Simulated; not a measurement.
**Run report: GeH5O, molecular dynamics (part 1 of 5)**

- system: GeH5O, multiplicity 2
- method: UKS PBE-D4/def2-TZVP

It belongs to a series of runs on one base structure; here: dynamics from the highest image of the converged band. Figures and captions count atoms from 1; the log counts them from 0 in places.

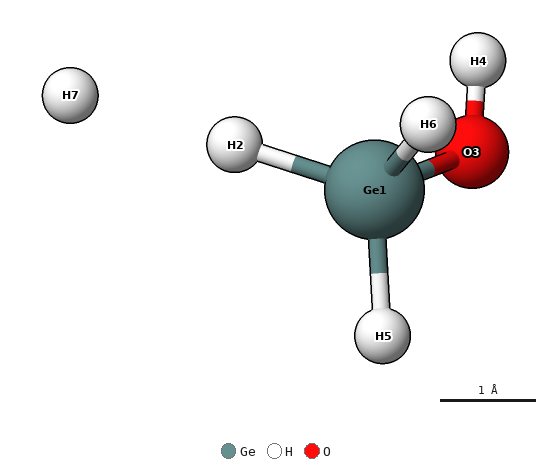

The structure as given in the input (ball-and-stick view, seen at a tilt; atoms are numbered from 1 in the order of the input). Sticks mark near contacts. Bond lengths as drawn: Ge–H 1.54 to 1.57 Å, Ge–O 1.81 Å and H–O 0.97 Å.

**The input**
```yaml
crystal:
  periodic: [false, false, false]
  atoms:
    - { symbol: Ge, position_ang: [-0.054871, -0.02678, -0.078636] }
    - { symbol: H, position_ang: [0.007105, -0.038124, 1.486112] }
    - { symbol: O, position_ang: [1.615894, -0.032304, -0.766959] }
    - { symbol: H, position_ang: [2.086455, -0.850319, -0.536014] }
    - { symbol: H, position_ang: [-0.663922, 1.287326, -0.606615] }
    - { symbol: H, position_ang: [-0.842144, -1.269215, -0.577143] }
    - { symbol: H, position_ang: [0.046084, -0.022682, 3.311355] }
magnetization:
  spin_polarized: true
  initial_magnetization: 1
basis:
  gaussian: { orbitals: def2-TZVP }
hamiltonian:
  xc: pbe
  dispersion: d4
md:
  timestep: 0.5
  n_steps: 200
  ensemble: nve
  temperature: 100.0
  initial_velocities: maxwell_boltzmann
  seed: 8304
```

Launched with:
```bash
dft run input.yaml --threads 4 --pin off --max-ram 5120MiB --backend cpu --events-out ev --progress --plain --runs-dir out
```

**Log**
```
Engine: dft, aarch64-unknown-linux-gnu
Functional definition: PBE
  parameter kappa = 0.804
  parameter beta = 0.06672455060314922
  exchange = pbe_x(kappa = kappa, mu = beta*pi^2/3)
  correlation = pbe_c(beta = beta)
729 factors; their error is unknown
mean field evaluation 1: about -58627.5654 eV, gradient 4.7e1 eV
mean field evaluation 2: about -58555.0630 eV, gradient 1.2e2 eV
mean field evaluation 4: about -58634.0439 eV, gradient 9.8e0 eV
mean field evaluation 8: about -58634.2044 eV, gradient 1.5e-1 eV
mean field -58634.20442758 eV, -2154.7672690224 hartree, gradient 8.7e-5 eV, S^2 0.751284; 0 other end points of the search recorded, 0 dependent functions left out
the calculation of the forces begins
reference -58634.20446554 eV, -2154.7672704172 hartree; 23, 22 occupied and 86, 87 virtual orbitals, 729 factors
md step     0: t =     0.00 fs  T =   100.0 K  F+E_penalty+E_count = -58634.28479364 eV  E_kin = 0.064630 eV  conserved = -58634.22016364 eV  (27 SCF iters)
these checks for a lower state are left out or cut short: starts, cluster_reference, orbital_swaps, neighbouring_geometries, increment
729 factors; their error is unknown
mean field evaluation 16: about -58634.2149 eV, gradient 4.1e-1 eV
mean field -58634.20298073 eV, -2154.7672158514 hartree, gradient 7.0e-6 eV, S^2 0.751265; 0 other end points of the search recorded, 0 dependent functions left out
the calculation of the forces begins
reference -58634.20301869 eV, -2154.7672172466 hartree; 23, 22 occupied and 86, 87 virtual orbitals, 729 factors
md step     1: t =     0.50 fs  T =    97.8 K  F+E_penalty+E_count = -58634.28336736 eV  E_kin = 0.063229 eV  conserved = -58634.22013802 eV  (33 SCF iters)
[... from here on the SCF iterations and repeated set-up lines of each step are left out, up to the last step ...]
md step     2: t =     1.00 fs  T =    92.0 K  F+E_penalty+E_count = -58634.27953329 eV  E_kin = 0.059482 eV  conserved = -58634.22005134 eV  (33 SCF iters)
md step     3: t =     1.50 fs  T =    84.7 K  F+E_penalty+E_count = -58634.27465848 eV  E_kin = 0.054716 eV  conserved = -58634.21994252 eV  (33 SCF iters)
md step     4: t =     2.00 fs  T =    78.2 K  F+E_penalty+E_count = -58634.27043263 eV  E_kin = 0.050565 eV  conserved = -58634.21986716 eV  (33 SCF iters)
md step     5: t =     2.50 fs  T =    74.5 K  F+E_penalty+E_count = -58634.26802054 eV  E_kin = 0.048157 eV  conserved = -58634.21986362 eV  (24 SCF iters)
md step     6: t =     3.00 fs  T =    73.6 K  F+E_penalty+E_count = -58634.26748284 eV  E_kin = 0.047556 eV  conserved = -58634.21992728 eV  (24 SCF iters)
md step     7: t =     3.50 fs  T =    74.0 K  F+E_penalty+E_count = -58634.26784408 eV  E_kin = 0.047829 eV  conserved = -58634.22001492 eV  (33 SCF iters)
md step     8: t =     4.00 fs  T =    73.8 K  F+E_penalty+E_count = -58634.26774404 eV  E_kin = 0.047669 eV  conserved = -58634.22007514 eV  (33 SCF iters)
md step     9: t =     4.50 fs  T =    71.4 K  F+E_penalty+E_count = -58634.26622473 eV  E_kin = 0.046146 eV  conserved = -58634.22007899 eV  (33 SCF iters)
md step    10: t =     5.00 fs  T =    66.8 K  F+E_penalty+E_count = -58634.26318991 eV  E_kin = 0.043160 eV  conserved = -58634.22003031 eV  (33 SCF iters)
md step    11: t =     5.50 fs  T =    61.0 K  F+E_penalty+E_count = -58634.25936366 eV  E_kin = 0.039407 eV  conserved = -58634.21995672 eV  (34 SCF iters)
md step    12: t =     6.00 fs  T =    55.7 K  F+E_penalty+E_count = -58634.25587474 eV  E_kin = 0.035983 eV  conserved = -58634.21989220 eV  (26 SCF iters)
md step    13: t =     6.50 fs  T =    52.4 K  F+E_penalty+E_count = -58634.25372469 eV  E_kin = 0.033861 eV  conserved = -58634.21986342 eV  (26 SCF iters)
md step    14: t =     7.00 fs  T =    51.8 K  F+E_penalty+E_count = -58634.25336165 eV  E_kin = 0.033479 eV  conserved = -58634.21988218 eV  (26 SCF iters)
md step    15: t =     7.50 fs  T =    53.5 K  F+E_penalty+E_count = -58634.25448970 eV  E_kin = 0.034547 eV  conserved = -58634.21994285 eV  (26 SCF iters)
md step    16: t =     8.00 fs  T =    55.9 K  F+E_penalty+E_count = -58634.25615960 eV  E_kin = 0.036136 eV  conserved = -58634.22002342 eV  (34 SCF iters)
md step    17: t =     8.50 fs  T =    57.3 K  F+E_penalty+E_count = -58634.25712194 eV  E_kin = 0.037031 eV  conserved = -58634.22009068 eV  (30 SCF iters)
md step    18: t =     9.00 fs  T =    56.1 K  F+E_penalty+E_count = -58634.25635295 eV  E_kin = 0.036242 eV  conserved = -58634.22011101 eV  (33 SCF iters)
md step    19: t =     9.50 fs  T =    51.8 K  F+E_penalty+E_count = -58634.25357282 eV  E_kin = 0.033506 eV  conserved = -58634.22006677 eV  (33 SCF iters)
md step    20: t =    10.00 fs  T =    45.7 K  F+E_penalty+E_count = -58634.24950253 eV  E_kin = 0.029531 eV  conserved = -58634.21997104 eV  (34 SCF iters)
md step    21: t =    10.50 fs  T =    39.9 K  F+E_penalty+E_count = -58634.24564332 eV  E_kin = 0.025775 eV  conserved = -58634.21986834 eV  (34 SCF iters)
md step    22: t =    11.00 fs  T =    36.8 K  F+E_penalty+E_count = -58634.24358602 eV  E_kin = 0.023773 eV  conserved = -58634.21981276 eV  (26 SCF iters)
md step    23: t =    11.50 fs  T =    37.7 K  F+E_penalty+E_count = -58634.24418822 eV  E_kin = 0.024354 eV  conserved = -58634.21983401 eV  (26 SCF iters)
md step    24: t =    12.00 fs  T =    42.1 K  F+E_penalty+E_count = -58634.24712629 eV  E_kin = 0.027209 eV  conserved = -58634.21991700 eV  (26 SCF iters)
md step    25: t =    12.50 fs  T =    48.1 K  F+E_penalty+E_count = -58634.25112128 eV  E_kin = 0.031108 eV  conserved = -58634.22001300 eV  (33 SCF iters)
md step    26: t =    13.00 fs  T =    53.5 K  F+E_penalty+E_count = -58634.25467591 eV  E_kin = 0.034604 eV  conserved = -58634.22007236 eV  (34 SCF iters)
md step    27: t =    13.50 fs  T =    56.9 K  F+E_penalty+E_count = -58634.25683888 eV  E_kin = 0.036767 eV  conserved = -58634.22007189 eV  (34 SCF iters)
md step    28: t =    14.00 fs  T =    58.1 K  F+E_penalty+E_count = -58634.25757702 eV  E_kin = 0.037556 eV  conserved = -58634.22002114 eV  (34 SCF iters)
md step    29: t =    14.50 fs  T =    58.3 K  F+E_penalty+E_count = -58634.25764696 eV  E_kin = 0.037697 eV  conserved = -58634.21995036 eV  (34 SCF iters)
md step    30: t =    15.00 fs  T =    59.2 K  F+E_penalty+E_count = -58634.25813479 eV  E_kin = 0.038241 eV  conserved = -58634.21989346 eV  (25 SCF iters)
md step    31: t =    15.50 fs  T =    62.0 K  F+E_penalty+E_count = -58634.25992321 eV  E_kin = 0.040048 eV  conserved = -58634.21987529 eV  (24 SCF iters)
md step    32: t =    16.00 fs  T =    67.1 K  F+E_penalty+E_count = -58634.26329398 eV  E_kin = 0.043389 eV  conserved = -58634.21990501 eV  (24 SCF iters)
md step    33: t =    16.50 fs  T =    74.0 K  F+E_penalty+E_count = -58634.26777996 eV  E_kin = 0.047806 eV  conserved = -58634.21997415 eV  (25 SCF iters)
md step    34: t =    17.00 fs  T =    80.8 K  F+E_penalty+E_count = -58634.27230192 eV  E_kin = 0.052244 eV  conserved = -58634.22005815 eV  (32 SCF iters)
md step    35: t =    17.50 fs  T =    85.8 K  F+E_penalty+E_count = -58634.27556101 eV  E_kin = 0.055438 eV  conserved = -58634.22012266 eV  (33 SCF iters)
md step    36: t =    18.00 fs  T =    87.3 K  F+E_penalty+E_count = -58634.27658092 eV  E_kin = 0.056446 eV  conserved = -58634.22013536 eV  (33 SCF iters)
md step    37: t =    18.50 fs  T =    85.3 K  F+E_penalty+E_count = -58634.27520182 eV  E_kin = 0.055119 eV  conserved = -58634.22008318 eV  (30 SCF iters)
md step    38: t =    19.00 fs  T =    80.9 K  F+E_penalty+E_count = -58634.27226465 eV  E_kin = 0.052279 eV  conserved = -58634.21998554 eV  (33 SCF iters)
md step    39: t =    19.50 fs  T =    76.4 K  F+E_penalty+E_count = -58634.26929487 eV  E_kin = 0.049404 eV  conserved = -58634.21989097 eV  (34 SCF iters)
md step    40: t =    20.00 fs  T =    74.1 K  F+E_penalty+E_count = -58634.26775302 eV  E_kin = 0.047901 eV  conserved = -58634.21985157 eV  (24 SCF iters)
md step    41: t =    20.50 fs  T =    74.8 K  F+E_penalty+E_count = -58634.26824470 eV  E_kin = 0.048356 eV  conserved = -58634.21988913 eV  (24 SCF iters)
md step    42: t =    21.00 fs  T =    77.7 K  F+E_penalty+E_count = -58634.27019279 eV  E_kin = 0.050213 eV  conserved = -58634.21997990 eV  (32 SCF iters)
md step    43: t =    21.50 fs  T =    80.6 K  F+E_penalty+E_count = -58634.27219487 eV  E_kin = 0.052123 eV  conserved = -58634.22007152 eV  (30 SCF iters)
md step    44: t =    22.00 fs  T =    81.5 K  F+E_penalty+E_count = -58634.27281697 eV  E_kin = 0.052700 eV  conserved = -58634.22011718 eV  (32 SCF iters)
md step    45: t =    22.50 fs  T =    79.2 K  F+E_penalty+E_count = -58634.27131737 eV  E_kin = 0.051217 eV  conserved = -58634.22009996 eV  (31 SCF iters)
md step    46: t =    23.00 fs  T =    74.1 K  F+E_penalty+E_count = -58634.26792507 eV  E_kin = 0.047890 eV  conserved = -58634.22003478 eV  (32 SCF iters)
md step    47: t =    23.50 fs  T =    67.6 K  F+E_penalty+E_count = -58634.26362710 eV  E_kin = 0.043673 eV  conserved = -58634.21995455 eV  (33 SCF iters)
md step    48: t =    24.00 fs  T =    61.5 K  F+E_penalty+E_count = -58634.25966505 eV  E_kin = 0.039772 eV  conserved = -58634.21989270 eV  (26 SCF iters)
md step    49: t =    24.50 fs  T =    57.5 K  F+E_penalty+E_count = -58634.25700351 eV  E_kin = 0.037131 eV  conserved = -58634.21987245 eV  (26 SCF iters)
md step    50: t =    25.00 fs  T =    55.8 K  F+E_penalty+E_count = -58634.25595982 eV  E_kin = 0.036059 eV  conserved = -58634.21990042 eV  (24 SCF iters)
md step    51: t =    25.50 fs  T =    55.9 K  F+E_penalty+E_count = -58634.25609737 eV  E_kin = 0.036132 eV  conserved = -58634.21996542 eV  (26 SCF iters)
md step    52: t =    26.00 fs  T =    56.3 K  F+E_penalty+E_count = -58634.25640599 eV  E_kin = 0.036365 eV  conserved = -58634.22004086 eV  (32 SCF iters)
md step    53: t =    26.50 fs  T =    55.1 K  F+E_penalty+E_count = -58634.25572764 eV  E_kin = 0.035636 eV  conserved = -58634.22009174 eV  (32 SCF iters)
md step    54: t =    27.00 fs  T =    51.4 K  F+E_penalty+E_count = -58634.25330473 eV  E_kin = 0.033217 eV  conserved = -58634.22008816 eV  (32 SCF iters)
md step    55: t =    27.50 fs  T =    45.2 K  F+E_penalty+E_count = -58634.24923321 eV  E_kin = 0.029210 eV  conserved = -58634.22002281 eV  (32 SCF iters)
md step    56: t =    28.00 fs  T =    38.1 K  F+E_penalty+E_count = -58634.24455699 eV  E_kin = 0.024635 eV  conserved = -58634.21992183 eV  (33 SCF iters)
md step    57: t =    28.50 fs  T =    32.5 K  F+E_penalty+E_count = -58634.24084978 eV  E_kin = 0.021013 eV  conserved = -58634.21983695 eV  (27 SCF iters)
md step    58: t =    29.00 fs  T =    30.3 K  F+E_penalty+E_count = -58634.23942080 eV  E_kin = 0.019605 eV  conserved = -58634.21981617 eV  (30 SCF iters)
md step    59: t =    29.50 fs  T =    32.1 K  F+E_penalty+E_count = -58634.24058929 eV  E_kin = 0.020718 eV  conserved = -58634.21987142 eV  (26 SCF iters)
md step    60: t =    30.00 fs  T =    36.4 K  F+E_penalty+E_count = -58634.24350529 eV  E_kin = 0.023535 eV  conserved = -58634.21997004 eV  (26 SCF iters)
md step    61: t =    30.50 fs  T =    41.1 K  F+E_penalty+E_count = -58634.24664200 eV  E_kin = 0.026584 eV  conserved = -58634.22005756 eV  (33 SCF iters)
md step    62: t =    31.00 fs  T =    44.1 K  F+E_penalty+E_count = -58634.24862432 eV  E_kin = 0.028532 eV  conserved = -58634.22009205 eV  (33 SCF iters)
md step    63: t =    31.50 fs  T =    44.6 K  F+E_penalty+E_count = -58634.24888157 eV  E_kin = 0.028818 eV  conserved = -58634.22006407 eV  (33 SCF iters)
md step    64: t =    32.00 fs  T =    43.0 K  F+E_penalty+E_count = -58634.24781212 eV  E_kin = 0.027818 eV  conserved = -58634.21999409 eV  (32 SCF iters)
md step    65: t =    32.50 fs  T =    41.1 K  F+E_penalty+E_count = -58634.24648217 eV  E_kin = 0.026565 eV  conserved = -58634.21991682 eV  (26 SCF iters)
md step    66: t =    33.00 fs  T =    40.6 K  F+E_penalty+E_count = -58634.24608983 eV  E_kin = 0.026225 eV  conserved = -58634.21986470 eV  (25 SCF iters)
md step    67: t =    33.50 fs  T =    42.7 K  F+E_penalty+E_count = -58634.24744957 eV  E_kin = 0.027592 eV  conserved = -58634.21985784 eV  (24 SCF iters)
md step    68: t =    34.00 fs  T =    47.6 K  F+E_penalty+E_count = -58634.25066955 eV  E_kin = 0.030770 eV  conserved = -58634.21989918 eV  (25 SCF iters)
md step    69: t =    34.50 fs  T =    54.4 K  F+E_penalty+E_count = -58634.25510444 eV  E_kin = 0.035131 eV  conserved = -58634.21997392 eV  (33 SCF iters)
md step    70: t =    35.00 fs  T =    61.2 K  F+E_penalty+E_count = -58634.25959365 eV  E_kin = 0.039541 eV  conserved = -58634.22005273 eV  (32 SCF iters)
md step    71: t =    35.50 fs  T =    66.3 K  F+E_penalty+E_count = -58634.26292817 eV  E_kin = 0.042828 eV  conserved = -58634.22010034 eV  (33 SCF iters)
md step    72: t =    36.00 fs  T =    68.6 K  F+E_penalty+E_count = -58634.26440108 eV  E_kin = 0.044311 eV  conserved = -58634.22009022 eV  (32 SCF iters)
md step    73: t =    36.50 fs  T =    68.4 K  F+E_penalty+E_count = -58634.26420582 eV  E_kin = 0.044184 eV  conserved = -58634.22002179 eV  (32 SCF iters)
md step    74: t =    37.00 fs  T =    67.3 K  F+E_penalty+E_count = -58634.26342594 eV  E_kin = 0.043498 eV  conserved = -58634.21992807 eV  (32 SCF iters)
md step    75: t =    37.50 fs  T =    67.5 K  F+E_penalty+E_count = -58634.26351458 eV  E_kin = 0.043652 eV  conserved = -58634.21986240 eV  (26 SCF iters)
md step    76: t =    38.00 fs  T =    70.6 K  F+E_penalty+E_count = -58634.26548000 eV  E_kin = 0.045614 eV  conserved = -58634.21986601 eV  (24 SCF iters)
md step    77: t =    38.50 fs  T =    76.3 K  F+E_penalty+E_count = -58634.26926443 eV  E_kin = 0.049325 eV  conserved = -58634.21993909 eV  (26 SCF iters)
md step    78: t =    39.00 fs  T =    83.1 K  F+E_penalty+E_count = -58634.27374148 eV  E_kin = 0.053701 eV  conserved = -58634.22004026 eV  (34 SCF iters)
md step    79: t =    39.50 fs  T =    88.5 K  F+E_penalty+E_count = -58634.27734120 eV  E_kin = 0.057227 eV  conserved = -58634.22011466 eV  (30 SCF iters)
md step    80: t =    40.00 fs  T =    90.9 K  F+E_penalty+E_count = -58634.27888671 eV  E_kin = 0.058759 eV  conserved = -58634.22012724 eV  (33 SCF iters)
md step    81: t =    40.50 fs  T =    89.8 K  F+E_penalty+E_count = -58634.27814544 eV  E_kin = 0.058068 eV  conserved = -58634.22007715 eV  (33 SCF iters)
md step    82: t =    41.00 fs  T =    86.4 K  F+E_penalty+E_count = -58634.27586203 eV  E_kin = 0.055871 eV  conserved = -58634.21999072 eV  (31 SCF iters)
md step    83: t =    41.50 fs  T =    82.7 K  F+E_penalty+E_count = -58634.27336379 eV  E_kin = 0.053460 eV  conserved = -58634.21990420 eV  (32 SCF iters)
md step    84: t =    42.00 fs  T =    80.7 K  F+E_penalty+E_count = -58634.27199537 eV  E_kin = 0.052147 eV  conserved = -58634.21984855 eV  (31 SCF iters)
md step    85: t =    42.50 fs  T =    81.7 K  F+E_penalty+E_count = -58634.27262602 eV  E_kin = 0.052786 eV  conserved = -58634.21984029 eV  (31 SCF iters)
md step    86: t =    43.00 fs  T =    85.9 K  F+E_penalty+E_count = -58634.27538255 eV  E_kin = 0.055504 eV  conserved = -58634.21987805 eV  (31 SCF iters)
md step    87: t =    43.50 fs  T =    92.4 K  F+E_penalty+E_count = -58634.27967127 eV  E_kin = 0.059729 eV  conserved = -58634.21994270 eV  (31 SCF iters)
md step    88: t =    44.00 fs  T =    99.8 K  F+E_penalty+E_count = -58634.28448431 eV  E_kin = 0.064483 eV  conserved = -58634.22000173 eV  (31 SCF iters)
md step    89: t =    44.50 fs  T =   106.6 K  F+E_penalty+E_count = -58634.28891379 eV  E_kin = 0.068895 eV  conserved = -58634.22001924 eV  (32 SCF iters)
md step    90: t =    45.00 fs  T =   112.5 K  F+E_penalty+E_count = -58634.29270786 eV  E_kin = 0.072736 eV  conserved = -58634.21997161 eV  (32 SCF iters)
md step    91: t =    45.50 fs  T =   118.8 K  F+E_penalty+E_count = -58634.29662060 eV  E_kin = 0.076757 eV  conserved = -58634.21986358 eV  (32 SCF iters)
md step    92: t =    46.00 fs  T =   127.8 K  F+E_penalty+E_count = -58634.30232081 eV  E_kin = 0.082589 eV  conserved = -58634.21973163 eV  (32 SCF iters)
md step    93: t =    46.50 fs  T =   142.7 K  F+E_penalty+E_count = -58634.31182220 eV  E_kin = 0.092196 eV  conserved = -58634.21962582 eV  (32 SCF iters)
md step    94: t =    47.00 fs  T =   165.8 K  F+E_penalty+E_count = -58634.32672401 eV  E_kin = 0.107148 eV  conserved = -58634.21957570 eV  (30 SCF iters)
md step    95: t =    47.50 fs  T =   198.4 K  F+E_penalty+E_count = -58634.34776779 eV  E_kin = 0.128200 eV  conserved = -58634.21956742 eV  (31 SCF iters)
md step    96: t =    48.00 fs  T =   240.6 K  F+E_penalty+E_count = -58634.37505780 eV  E_kin = 0.155508 eV  conserved = -58634.21955003 eV  (31 SCF iters)
md step    97: t =    48.50 fs  T =   293.0 K  F+E_penalty+E_count = -58634.40883987 eV  E_kin = 0.189368 eV  conserved = -58634.21947174 eV  (31 SCF iters)
md step    98: t =    49.00 fs  T =   357.4 K  F+E_penalty+E_count = -58634.45031850 eV  E_kin = 0.230995 eV  conserved = -58634.21932395 eV  (31 SCF iters, 3 dispersion substeps)
md step    99: t =    49.50 fs  T =   437.4 K  F+E_penalty+E_count = -58634.50189245 eV  E_kin = 0.282721 eV  conserved = -58634.21917115 eV  (31 SCF iters, 3 dispersion substeps)
md step   100: t =    50.00 fs  T =   537.0 K  F+E_penalty+E_count = -58634.56625241 eV  E_kin = 0.347047 eV  conserved = -58634.21920515 eV  (32 SCF iters, 3 dispersion substeps)
md step   101: t =    50.50 fs  T =   655.6 K  F+E_penalty+E_count = -58634.64353592 eV  E_kin = 0.423710 eV  conserved = -58634.21982624 eV  (32 SCF iters, 3 dispersion substeps)
md step   102: t =    51.00 fs  T =   779.8 K  F+E_penalty+E_count = -58634.72567927 eV  E_kin = 0.503973 eV  conserved = -58634.22170656 eV  (53 SCF iters, 3 dispersion substeps)
md step   103: t =    51.50 fs  T =   864.0 K  F+E_penalty+E_count = -58634.78383594 eV  E_kin = 0.558409 eV  conserved = -58634.22542708 eV  (31 SCF iters, 3 dispersion substeps)
md step   104: t =    52.00 fs  T =   847.8 K  F+E_penalty+E_count = -58634.77853642 eV  E_kin = 0.547924 eV  conserved = -58634.23061208 eV  (31 SCF iters, 3 dispersion substeps)
md step   105: t =    52.50 fs  T =   651.7 K  F+E_penalty+E_count = -58634.65304707 eV  E_kin = 0.421186 eV  conserved = -58634.23186132 eV  (31 SCF iters, 3 dispersion substeps)
md step   106: t =    53.00 fs  T =   314.2 K  F+E_penalty+E_count = -58634.42391966 eV  E_kin = 0.203073 eV  conserved = -58634.22084672 eV  (32 SCF iters, 3 dispersion substeps)
md step   107: t =    53.50 fs  T =   105.2 K  F+E_penalty+E_count = -58634.27563772 eV  E_kin = 0.067966 eV  conserved = -58634.20767148 eV  (32 SCF iters, 3 dispersion substeps)
md step   108: t =    54.00 fs  T =   267.9 K  F+E_penalty+E_count = -58634.38931451 eV  E_kin = 0.173117 eV  conserved = -58634.21619728 eV  (32 SCF iters, 3 dispersion substeps)
md step   109: t =    54.50 fs  T =   648.7 K  F+E_penalty+E_count = -58634.64981942 eV  E_kin = 0.419238 eV  conserved = -58634.23058114 eV  (31 SCF iters, 3 dispersion substeps)
md step   110: t =    55.00 fs  T =   933.7 K  F+E_penalty+E_count = -58634.83586757 eV  E_kin = 0.603428 eV  conserved = -58634.23243919 eV  (31 SCF iters, 3 dispersion substeps)
md step   111: t =    55.50 fs  T =  1015.5 K  F+E_penalty+E_count = -58634.88402327 eV  E_kin = 0.656342 eV  conserved = -58634.22768114 eV  (31 SCF iters, 3 dispersion substeps)
```

The PBE-D4/def2-TZVP dynamics run behind this (7 atoms in its input) took 3.6 min of wall time on 4 threads of Arm Neoverse V1, with a peak memory of 0.19 GiB. The host was shared, and the program was a development build.
